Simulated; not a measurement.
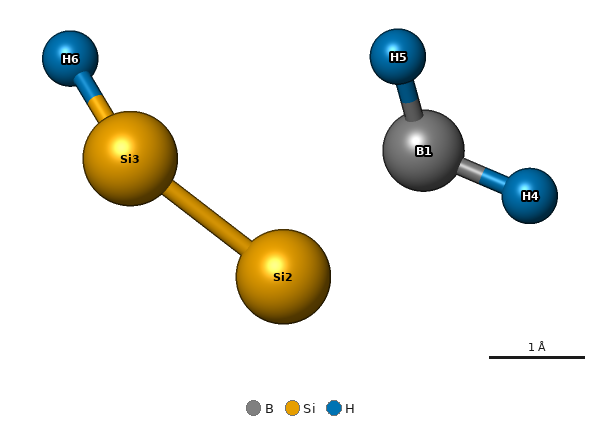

*The starting structure (ball-and-stick view, seen at a tilt; atoms are numbered from 1 in the order of the input).*

Bond lengths as drawn: B–H 1.19 to 1.24 Å, H–Si 1.48 Å and Si–Si 2.07 Å.

## Run report: BSi2H3, molecular dynamics (part 1 of 2)

The run: molecular dynamics of BSi2H3. Method and program: UKS PBE/6-31G.

One setting was made poor on purpose. It belongs to a series of runs on one base structure; here: dynamics from the last frame of an earlier run. Figures and captions count atoms from 1; the log counts them from 0 in places.

Log:
```
Engine: dft, aarch64-unknown-linux-gnu
Functional definition: PBE
  parameter kappa = 0.804
  parameter beta = 0.06672455060314922
  exchange = pbe_x(kappa = kappa, mu = beta*pi^2/3)
  correlation = pbe_c(beta = beta)
525 factors; integrals over basis functions are off by at most 2.3e-4 eV
mean field evaluation 1: about -16463.0013 eV, gradient 1.3e1 eV
mean field evaluation 2: about -16446.4413 eV, gradient 3.9e1 eV
mean field evaluation 4: about -16464.5583 eV, gradient 4.7e0 eV
mean field evaluation 8: about -16464.7767 eV, gradient 1.1e-1 eV
mean field evaluation 16: about -16464.7769 eV, gradient 2.4e-5 eV
mean field evaluation 32: about -16464.2279 eV, gradient 2.7e0 eV
mean field -16464.77688655 eV, -605.0693903543 hartree, gradient 2.4e-5 eV, S^2 0.000000; 5 other end points of the search recorded, 0 dependent functions left out
the calculation of the forces begins
reference -16464.77691934 eV, -605.0693915591 hartree; 18, 18 occupied and 23, 23 virtual orbitals, 525 factors
md step     0: t =     0.00 fs  T =  2500.0 K  F+E_penalty+E_count = -16464.77688655 eV  E_kin = 1.938900 eV  (88 SCF iters)
these checks for a lower state are left out or cut short: starts, cluster_reference, orbital_swaps, neighbouring_geometries, increment
525 factors; integrals over basis functions are off by at most 2.9e-4 eV
mean field -16464.30553564 eV, -605.0520685278 hartree, gradient 8.0e-6 eV, S^2 0.000000; 0 other end points of the search recorded, 0 dependent functions left out
[... from here on the field's lines of each further geometry are left out, up to the last ...]
md step     1: t =     2.00 fs  T =  1952.4 K  F+E_penalty+E_count = -16464.30553564 eV  E_kin = 1.514166 eV  (34 SCF iters)
md step     2: t =     4.00 fs  T =  1312.5 K  F+E_penalty+E_count = -16463.73909835 eV  E_kin = 1.017951 eV  (35 SCF iters)
md step     3: t =     6.00 fs  T =  1191.8 K  F+E_penalty+E_count = -16463.60425854 eV  E_kin = 0.924307 eV  (37 SCF iters)
md step     4: t =     8.00 fs  T =  1380.1 K  F+E_penalty+E_count = -16463.86806540 eV  E_kin = 1.070327 eV  (36 SCF iters)
md step     5: t =    10.00 fs  T =  1559.4 K  F+E_penalty+E_count = -16463.91043209 eV  E_kin = 1.209421 eV  (37 SCF iters)
md step     6: t =    12.00 fs  T =  1976.0 K  F+E_penalty+E_count = -16464.34536073 eV  E_kin = 1.532522 eV  (32 SCF iters)
md step     7: t =    14.00 fs  T =  2433.1 K  F+E_penalty+E_count = -16464.76791339 eV  E_kin = 1.886985 eV  (31 SCF iters)
md step     8: t =    16.00 fs  T =  2594.7 K  F+E_penalty+E_count = -16464.82691648 eV  E_kin = 2.012376 eV  (32 SCF iters)
md step     9: t =    18.00 fs  T =  2736.2 K  F+E_penalty+E_count = -16464.89853368 eV  E_kin = 2.122088 eV  (31 SCF iters)
md step    10: t =    20.00 fs  T =  2879.6 K  F+E_penalty+E_count = -16465.07329822 eV  E_kin = 2.233332 eV  (32 SCF iters)
md step    11: t =    22.00 fs  T =  2970.6 K  F+E_penalty+E_count = -16465.12324719 eV  E_kin = 2.303899 eV  (31 SCF iters)
md step    12: t =    24.00 fs  T =  2873.7 K  F+E_penalty+E_count = -16464.88107188 eV  E_kin = 2.228715 eV  (33 SCF iters)
md step    13: t =    26.00 fs  T =  2920.7 K  F+E_penalty+E_count = -16465.04976632 eV  E_kin = 2.265204 eV  (31 SCF iters)
md step    14: t =    28.00 fs  T =  2562.2 K  F+E_penalty+E_count = -16464.75033729 eV  E_kin = 1.987154 eV  (32 SCF iters)
md step    15: t =    30.00 fs  T =  2060.7 K  F+E_penalty+E_count = -16464.40929864 eV  E_kin = 1.598178 eV  (33 SCF iters)
md step    16: t =    32.00 fs  T =  2247.7 K  F+E_penalty+E_count = -16464.52114400 eV  E_kin = 1.743244 eV  (34 SCF iters)
md step    17: t =    34.00 fs  T =  2840.6 K  F+E_penalty+E_count = -16464.98080165 eV  E_kin = 2.203088 eV  (33 SCF iters)
md step    18: t =    36.00 fs  T =  2998.6 K  F+E_penalty+E_count = -16465.06947281 eV  E_kin = 2.325621 eV  (32 SCF iters)
md step    19: t =    38.00 fs  T =  3198.5 K  F+E_penalty+E_count = -16465.25410685 eV  E_kin = 2.480663 eV  (33 SCF iters)
md step    20: t =    40.00 fs  T =  3251.2 K  F+E_penalty+E_count = -16465.41700284 eV  E_kin = 2.521503 eV  (31 SCF iters)
md step    21: t =    42.00 fs  T =  2860.2 K  F+E_penalty+E_count = -16465.03214554 eV  E_kin = 2.218247 eV  (31 SCF iters)
md step    22: t =    44.00 fs  T =  2307.9 K  F+E_penalty+E_count = -16464.52295482 eV  E_kin = 1.789924 eV  (30 SCF iters)
md step    23: t =    46.00 fs  T =  1729.9 K  F+E_penalty+E_count = -16464.13628238 eV  E_kin = 1.341617 eV  (31 SCF iters)
md step    24: t =    48.00 fs  T =  1603.1 K  F+E_penalty+E_count = -16464.05581658 eV  E_kin = 1.243322 eV  (32 SCF iters)
md step    25: t =    50.00 fs  T =  1567.8 K  F+E_penalty+E_count = -16463.96835991 eV  E_kin = 1.215926 eV  (31 SCF iters)
md step    26: t =    52.00 fs  T =  1522.5 K  F+E_penalty+E_count = -16463.93411764 eV  E_kin = 1.180804 eV  (32 SCF iters)
md step    27: t =    54.00 fs  T =  1815.0 K  F+E_penalty+E_count = -16464.17125747 eV  E_kin = 1.407656 eV  (32 SCF iters)
md step    28: t =    56.00 fs  T =  1735.9 K  F+E_penalty+E_count = -16464.07849787 eV  E_kin = 1.346274 eV  (33 SCF iters)
md step    29: t =    58.00 fs  T =  1703.2 K  F+E_penalty+E_count = -16464.04400890 eV  E_kin = 1.320940 eV  (32 SCF iters)
md step    30: t =    60.00 fs  T =  2051.5 K  F+E_penalty+E_count = -16464.23728432 eV  E_kin = 1.591086 eV  (31 SCF iters)
md step    31: t =    62.00 fs  T =  2301.8 K  F+E_penalty+E_count = -16464.48610780 eV  E_kin = 1.785218 eV  (32 SCF iters)
md step    32: t =    64.00 fs  T =  2628.6 K  F+E_penalty+E_count = -16464.62298783 eV  E_kin = 2.038639 eV  (31 SCF iters)
md step    33: t =    66.00 fs  T =  2887.4 K  F+E_penalty+E_count = -16464.74315484 eV  E_kin = 2.239368 eV  (30 SCF iters)
md step    34: t =    68.00 fs  T =  2770.6 K  F+E_penalty+E_count = -16464.65975472 eV  E_kin = 2.148750 eV  (30 SCF iters)
md step    35: t =    70.00 fs  T =  2635.8 K  F+E_penalty+E_count = -16464.51971221 eV  E_kin = 2.044183 eV  (31 SCF iters)
md step    36: t =    72.00 fs  T =  2539.0 K  F+E_penalty+E_count = -16464.55165110 eV  E_kin = 1.969161 eV  (31 SCF iters)
md step    37: t =    74.00 fs  T =  2479.2 K  F+E_penalty+E_count = -16464.57414733 eV  E_kin = 1.922764 eV  (31 SCF iters)
md step    38: t =    76.00 fs  T =  2333.2 K  F+E_penalty+E_count = -16464.41581550 eV  E_kin = 1.809505 eV  (31 SCF iters)
md step    39: t =    78.00 fs  T =  2004.0 K  F+E_penalty+E_count = -16464.18849021 eV  E_kin = 1.554237 eV  (31 SCF iters)
the calculation of the forces begins
reference -16463.95312189 eV, -605.0391175612 hartree; 18, 18 occupied and 23, 23 virtual orbitals, 525 factors
525 factors; integrals over basis functions are off by at most 2.2e-4 eV
mean field -16463.95308914 eV, -605.0391163578 hartree, gradient 1.2e-5 eV, S^2 0.000000; 3 other end points of the search recorded, 0 dependent functions left out
the calculation of the forces begins
reference -16463.95312189 eV, -605.0391175612 hartree; 18, 18 occupied and 23, 23 virtual orbitals, 525 factors
md step    40: t =    80.00 fs  T =  1625.5 K  F+E_penalty+E_count = -16463.95308914 eV  E_kin = 1.260680 eV  (52 SCF iters)
```

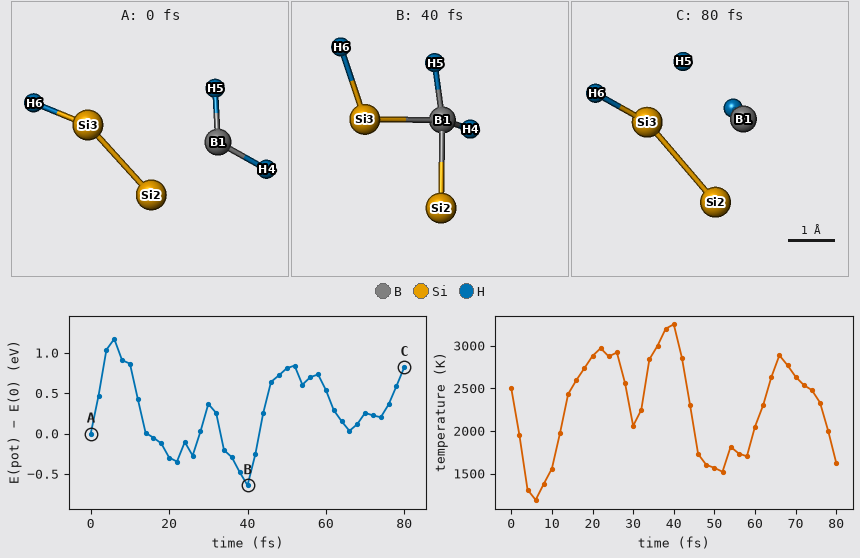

*Frames of the molecular dynamics (ball-and-stick, seen at a tilt) above the curves, on which the letters mark them.*

The trajectory kept here has 41 frames over 80 fs. The temperature starts at 2500 K, ranges from 1192 to 3251 K and averages 2207 K over the second half. The potential energy ends 0.824 eV above its first value. After an unweighted best fit of the last frame on the first, the root-mean-square displacement is 0.71 Å.

```
Total energy: -16463.95312189 eV, -605.0391175612 hartree
Atom 0 at    -1.656945    -0.590979     0.506119 Å, force     3.024972    -1.170096     1.777493 eV/Å
Atom 1 at     0.126964    -1.528931    -0.417803 Å, force    -1.087012     0.774716     0.072810 eV/Å
Atom 2 at     0.617831    -0.241421     1.423116 Å, force    -3.487196    -0.815782    -1.598597 eV/Å
Atom 3 at    -2.395306    -1.090705     1.335089 Å, force    -0.798144     0.466320    -0.657334 eV/Å
Atom 4 at    -1.230936     0.227753     2.071583 Å, force     1.335816    -0.277554    -1.003339 eV/Å
Atom 5 at     1.526209     0.422378     2.285756 Å, force     1.011565     1.022396     1.408968 eV/Å
Dipole moment:     0.057707     0.122857     0.249063 e Å
```

Trajectory as extended XYZ (Å, eV, eV/Å), 32 of the 41 frames kept, from step=0 to step=40:
```
6
Properties=species:S:1:pos:R:3:forces:R:3 step=0 time_fs=0.0 energy=-16464.77689 temperature=2500.0
B    -1.8479   -0.1647    0.2245    0.5192  -0.6760  -1.1643
Si   -0.2169   -1.6592    0.2402   -2.5058  -0.9434  -1.3937
Si    1.1941   -0.4660    1.1712    0.6776   1.4721   0.8137
H    -2.8727   -0.5112   -0.3727    0.4474  -0.1762   0.7678
H    -1.7079    0.9799    0.5115    0.1153   0.2226   0.2022
H     1.5997   -0.1895    2.5630    0.7462   0.1010   0.7743
6
Properties=species:S:1:pos:R:3:forces:R:3 step=1 time_fs=2.0 energy=-16464.30554 temperature=1952.4
B    -1.8459   -0.1864    0.2670    1.3492   2.3504  -1.3874
Si   -0.1973   -1.6598    0.2228   -2.9059  -1.6186  -1.6739
Si    1.1740   -0.4704    1.1752    1.1783   2.2981   2.3833
H    -2.7923   -0.4256   -0.4796    0.0477  -0.5555   0.9274
H    -1.6927    1.1362    0.4399   -0.1401  -2.2809   0.1473
H     1.4910   -0.0756    2.6467    0.4707  -0.1935  -0.3967
6
Properties=species:S:1:pos:R:3:forces:R:3 step=3 time_fs=6.0 energy=-16463.60426 temperature=1191.8
B    -1.8257   -0.2095    0.3334    1.8327   3.2413  -2.1642
Si   -0.1729   -1.6631    0.1800   -2.9236  -2.3009  -2.0550
Si    1.1432   -0.4674    1.1939    1.0105   3.0947   3.6462
H    -2.6137   -0.3169   -0.6065   -0.4190  -1.1163   0.9709
H    -1.7119    1.1642    0.3397    0.0726  -2.3712   0.8840
H     1.3150    0.1200    2.7355    0.4270  -0.5477  -1.2820
6
Properties=species:S:1:pos:R:3:forces:R:3 step=4 time_fs=8.0 energy=-16463.86806 temperature=1380.1
B    -1.8038   -0.2042    0.3557    1.8199   1.5481  -2.2316
Si   -0.1685   -1.6697    0.1557   -2.5129  -2.1751  -1.9611
Si    1.1297   -0.4591    1.2102    0.5155   2.8085   3.2162
H    -2.5409   -0.3284   -0.6151   -0.5965  -1.2925   0.8061
H    -1.7244    1.0295    0.3302    0.2993  -0.4251   1.1845
H     1.2533    0.1924    2.7002    0.4746  -0.4638  -1.0141
6
Properties=species:S:1:pos:R:3:forces:R:3 step=5 time_fs=10.0 energy=-16463.91043 temperature=1559.4
B    -1.7749   -0.1921    0.3713    1.6531  -3.2720  -2.1379
Si   -0.1673   -1.6793    0.1292   -1.9185  -1.8169  -1.6591
Si    1.1164   -0.4468    1.2294   -0.0953   2.0112   2.0159
H    -2.4911   -0.3974   -0.5901   -0.6489  -1.2216   0.6632
H    -1.7259    0.8810    0.3638    0.4835   4.3746   1.3075
H     1.2149    0.2433    2.6152    0.5261  -0.0753  -0.1896
6
Properties=species:S:1:pos:R:3:forces:R:3 step=6 time_fs=12.0 energy=-16464.34536 temperature=1976.0
B    -1.7403   -0.1914    0.3812    1.7483  -2.5846  -1.8763
Si   -0.1672   -1.6911    0.0998   -1.2192  -1.3980  -1.2473
Si    1.1030   -0.4321    1.2501   -0.7006   0.7495   0.2005
H    -2.4657   -0.5176   -0.5325   -0.5629  -0.7759   0.6330
H    -1.7074    0.9020    0.4422    0.1616   3.3189   1.1687
H     1.1979    0.2872    2.5173    0.5727   0.6901   1.1213
6
Properties=species:S:1:pos:R:3:forces:R:3 step=8 time_fs=16.0 energy=-16464.82692 temperature=2594.7
B    -1.6597   -0.2044    0.3880    1.1691   2.0508  -0.3542
Si   -0.1698   -1.7214    0.0369   -0.1165  -0.5699  -0.4284
Si    1.0738   -0.4055    1.2897   -1.1979  -0.0746  -0.5145
H    -2.4850   -0.8224   -0.3354    0.1241   0.7244   0.9678
H    -1.6567    1.1401    0.6953   -0.2844  -2.7592  -0.4520
H     1.2397    0.4651    2.4719    0.3056   0.6285   0.7812
6
Properties=species:S:1:pos:R:3:forces:R:3 step=9 time_fs=18.0 energy=-16464.89853 temperature=2736.2
B    -1.6155   -0.2027    0.3887    0.7343   1.4745   0.2915
Si   -0.1725   -1.7373    0.0035    0.1672  -0.1729  -0.1032
Si    1.0562   -0.3929    1.3080   -1.0284   0.5527   0.2368
H    -2.5002   -0.9534   -0.1777    0.4666   1.3213   0.8837
H    -1.6394    1.1282    0.8078   -0.2913  -2.8427  -0.8871
H     1.2826    0.6074    2.5146   -0.0484  -0.3328  -0.4217
6
Properties=species:S:1:pos:R:3:forces:R:3 step=10 time_fs=20.0 energy=-16465.07330 temperature=2879.6
B    -1.5708   -0.1959    0.3899    0.4313   0.1349   0.7978
Si   -0.1738   -1.7516   -0.0303    0.3120   0.1798   0.1523
Si    1.0361   -0.3792    1.3261   -0.8463   0.8813   0.3975
H    -2.4979   -1.0389    0.0164    0.6708   1.5998   0.5352
H    -1.6364    1.0119    0.8876   -0.2376  -1.8701  -0.9102
H     1.3232    0.7384    2.5393   -0.3302  -0.9258  -0.9725
6
Properties=species:S:1:pos:R:3:forces:R:3 step=12 time_fs=24.0 energy=-16464.88107 temperature=2873.7
B    -1.4758   -0.1877    0.3952    1.3878  -4.9102  -0.6022
Si   -0.1702   -1.7741   -0.1019    0.4119   0.7012   0.5581
Si    0.9907   -0.3469    1.3613   -0.7554   0.7417  -0.3499
H    -2.4048   -1.0345    0.4377    0.2259   0.7280  -0.5631
H    -1.6737    0.6857    0.9846   -0.6641   3.8834   1.8708
H     1.3650    0.8788    2.4760   -0.6060  -1.1442  -0.9137
6
Properties=species:S:1:pos:R:3:forces:R:3 step=13 time_fs=26.0 energy=-16465.04977 temperature=2920.7
B    -1.4227   -0.2069    0.3953    0.9384  -1.0385   2.0278
Si   -0.1674   -1.7841   -0.1393    0.5262   0.7348   0.6876
Si    0.9682   -0.3296    1.3781   -1.0097   0.2843  -1.1003
H    -2.3431   -0.9812    0.6274   -0.3000  -0.0476  -0.8677
H    -1.7341    0.6932    1.1213    0.3884   0.8268  -0.2909
H     1.3475    0.8832    2.3863   -0.5433  -0.7598  -0.4565
```

The PBE/6-31G dynamics run behind this (6 atoms in its input) took 75 s of wall time on one thread of Arm Neoverse V2, with a peak memory of 0.097 GiB. The command was `dft run input.yaml --threads 1 --pin off --max-ram 2048MiB --backend cpu --events-out ev --progress --plain --runs-dir out`. The host was shared with other jobs. The program was a development build.
